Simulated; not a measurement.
# Structure: Zr₂CF₂ MXene bilayer

Zr₂CF₂ MXene bilayer; a = 3.288 Å in the plane. Cell and atoms were relaxed with PBE with D3(BJ) dispersion.

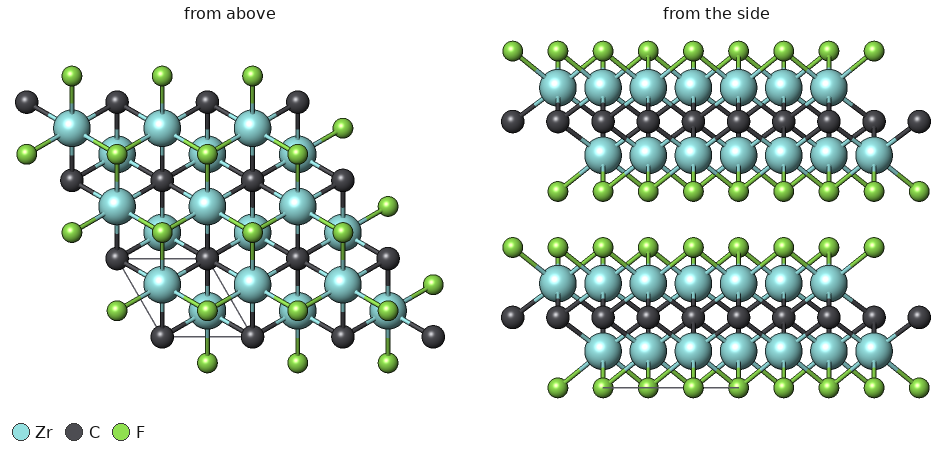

Two layers lie on one another. The gap between them, from the highest nuclei of one to the lowest of the next, measures 2.04 Å, and no bonds cross it. The closest atoms on its two sides are 2.79 Å apart. Each Zr has three C and three F neighbours, 2.26–2.32 Å away, at the corners of an octahedron. Seen from above, the upper and lower neighbours of Zr show at different places, turned by about 60°, which tells the octahedron from a prism.

Measured cost: 64 s on 4 threads of Arm Neoverse V1, shared host (cell relaxation, PBE-D3(BJ), Zr2CF2, 10 atoms, k-mesh 12×12×1, cutoff 420 eV).
